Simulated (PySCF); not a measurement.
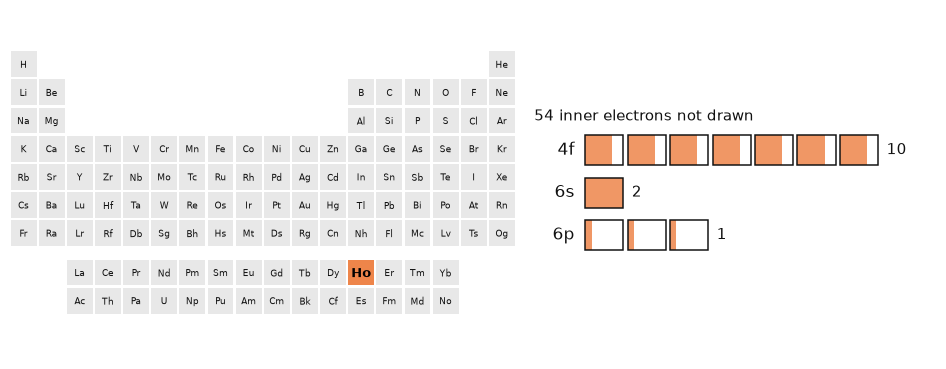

Fig. 1: Left, the place of holmium in the periodic table; right, the outer shells of the nominal configuration: a box for each of the 2l + 1 orbitals, shaded by the share of the shell that is filled, with the electron count at the right.

# Ho: atomic calculation

- system: Ho, configuration 1s2 2s2 2p6 3s2 3p6 3d10 4s2 4p6 4d10 4f10 5s2 5p6 6s2 6p1, multiplicity 6.
- method: unrestricted PBE, cc-pVDZ-X2C, spin-free X2C-1e, Gaussian nucleus (PySCF)

### Input
```python
from pyscf import gto, scf, dft, mp, cc
import basis_set_exchange as bse
mol = gto.M(atom="Ho 0 0 0", charge=0, spin=5, symmetry="D2h",
            basis=gto.basis.parse(bse.get_basis("cc-pVDZ-X2C", elements=["Ho"], fmt="nwchem", header=False)),
            nucmod="G")
mf = dft.UKS(mol, xc="PBE").sfx2c1e()
mf.irrep_nelec = {'Ag': (10, 10), 'B1g': (2, 2), 'B2g': (2, 2), 'B3g': (2, 2), 'Au': (1, 0), 'B1u': (6, 4), 'B2u': (7, 6), 'B3u': (6, 5)}
mf.kernel()
```

The script is an equivalent of what the driver set up; the driver started from orbitals of its own, so the log can be shorter than this script's would be, and it computed the properties (radii, ⟨L²⟩, response) afterwards. It held the occupations shell by shell, which the script's counts by irreducible representation don't always enforce.

The run was one of a batch that the task file lists, launched with:
```bash
OMP_NUM_THREADS=1 python <driver script> TASK.json OUT
```

### Output (extracts)
```
damping factor = 0
level_shift factor = 0
DIIS = <class 'pyscf.scf.diis.CDIIS'>
diis_start_cycle = 1
diis_space = 10
diis_damp = 0
SCF conv_tol = 1e-09
SCF conv_tol_grad = None
number electrons alpha = 36  beta = 31
XC functionals = PBE
    J. P. Perdew, K. Burke, and M. Ernzerhof.,  Phys. Rev. Lett. 77, 3865 (1996)
    J. P. Perdew, K. Burke, and M. Ernzerhof.,  Phys. Rev. Lett. 78, 1396 (1997)
    J. P. Perdew, K. Burke, and M. Ernzerhof.,  Phys. Rev. Lett. 77, 3865 (1996)
    J. P. Perdew, K. Burke, and M. Ernzerhof.,  Phys. Rev. Lett. 78, 1396 (1997)
cycle= 1 E= -12615.6140632208  delta_E= -0.01  |g|= 0.387  |ddm|= 0.897
cycle= 2 E= -12615.577352303  delta_E= 0.0367  |g|= 0.679  |ddm|= 0.519
cycle= 3 E= -12615.6314124676  delta_E= -0.0541  |g|= 0.0195  |ddm|= 0.303
cycle= 4 E= -12615.6315913145  delta_E= -0.000179  |g|= 0.00254  |ddm|= 0.0784
cycle= 5 E= -12615.6316313623  delta_E= -4e-05  |g|= 0.00112  |ddm|= 0.0542
cycle= 6 E= -12615.6316361778  delta_E= -4.82e-06  |g|= 0.000393  |ddm|= 0.0225
cycle= 7 E= -12615.6316370757  delta_E= -8.98e-07  |g|= 0.000245  |ddm|= 0.00509
cycle= 8 E= -12615.6316387736  delta_E= -1.7e-06  |g|= 0.000195  |ddm|= 0.0124
cycle= 9 E= -12615.6316406092  delta_E= -1.84e-06  |g|= 5.75e-05  |ddm|= 0.0301
cycle= 10 E= -12615.631640617  delta_E= -7.81e-09  |g|= 9.46e-06  |ddm|= 0.00135
cycle= 11 E= -12615.6316406171  delta_E= -1.75e-10  |g|= 1.93e-06  |ddm|= 0.000367
converged SCF energy = -12615.6316406171  <S^2> = 8.9167444  2S+1 = 6.0553264
```

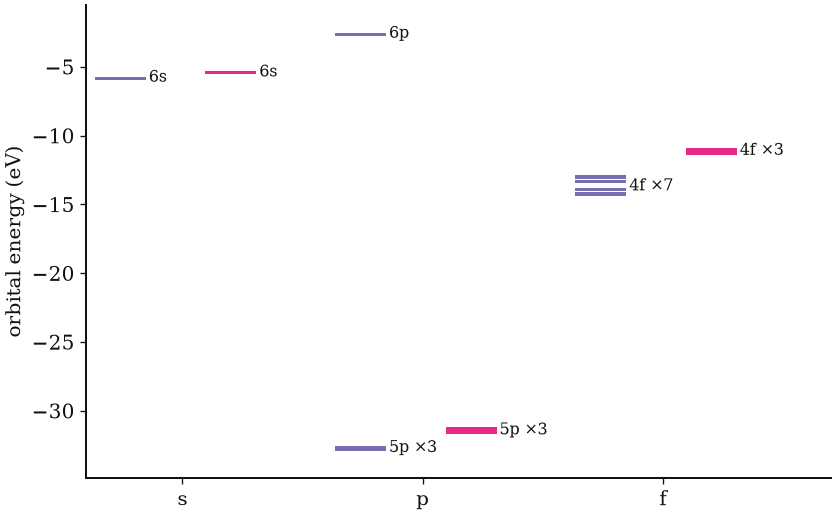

Fig. 2: Orbital energies of the mean field, from the top down to −32.8 eV, by angular momentum, α spin at the left of each column and β at the right; ×n counts the orbitals under one label. Empty levels that the record names by l alone aren't drawn. The highest filled orbital is 6p α at −2.59 eV, the lowest empty one f β at −10.1 eV.

### Key numbers

- outcome: converged
- total energy: −12615.6316 hartree
- ⟨S²⟩: 8.917
- ⟨L²⟩: 36.57
- SCF iterations: 11
- hardware: 1 CPU thread, shared host
- CPU time: 9.5 s (integrals apart)

### Remarks

The driver held the occupations shell by shell, and empty d levels lie below the filled 6p. This is not the ground configuration of the species. ⟨L²⟩ departs from that of the intended term, so the determinant mixes terms.
